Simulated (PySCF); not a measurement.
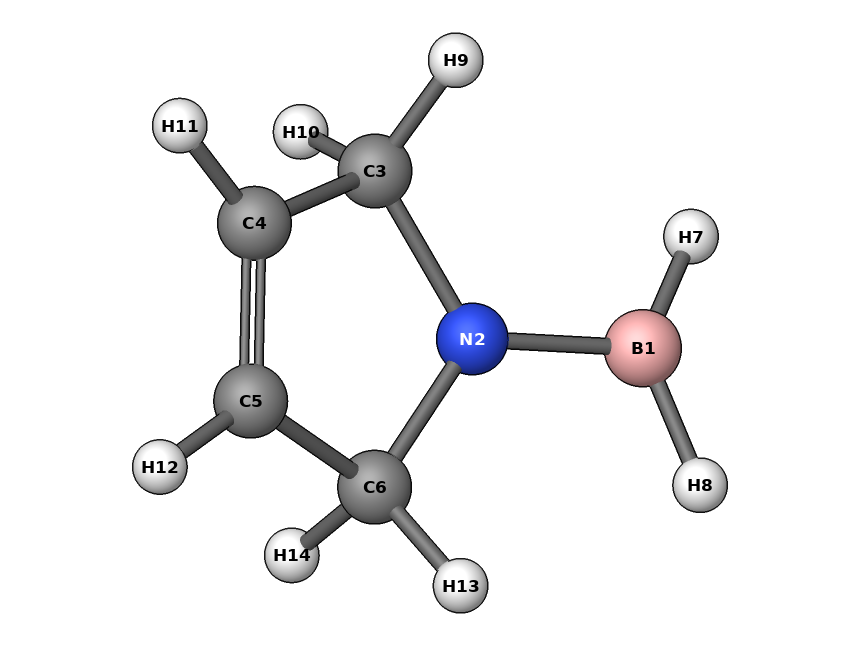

The questions are on isotropic NMR shieldings of the H atoms. Geometry: a frame of a GFN2-xTB molecular-dynamics simulation, not a minimum. Method: GIAO PBE0/pcSseg-1 NMR shielding, non-relativistic, gas phase (PySCF 2.14.0).

Give the isotropic NMR shieldings of the H atoms atom by atom.

| atom | σ (ppm) |
| --- | --- |
| H7 | 27.03 |
| H8 | 27.49 |
| H9 | 27.61 |
| H10 | 28.95 |
| H11 | 25.43 |
| H12 | 25.32 |
| H13 | 27.12 |
| H14 | 27.67 |

The PBE0/pcSseg-1 NMR shielding run behind this (14 atoms in its input) needed 37 s of wall time on one thread (processor not recorded).
